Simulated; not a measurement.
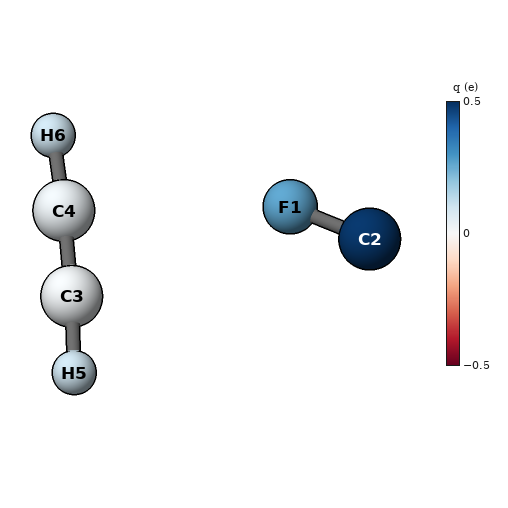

Atoms are coloured by their Mulliken charges. State: charge +1, singlet. The geometry was computed by an optimisation with PBE-D4/def2-SVP. No frequency run is at hand to confirm it as a minimum. Method: RKS PBE-D4/def2-SVP.

Give the Mulliken charges atom by atom.

| atom | value (e) |
| --- | --- |
| F1 | 0.26 |
| C2 | 0.48 |
| C3 | 0.02 |
| C4 | 0.03 |
| H5 | 0.10 |
| H6 | 0.10 |

Mulliken values depend strongly on the basis set and can even reverse the polarity of a bond.

The run behind this (6 atoms in its input) took 17 s of wall time on 2 threads of Arm Neoverse V1. The host was shared with other jobs. The program was a development build.
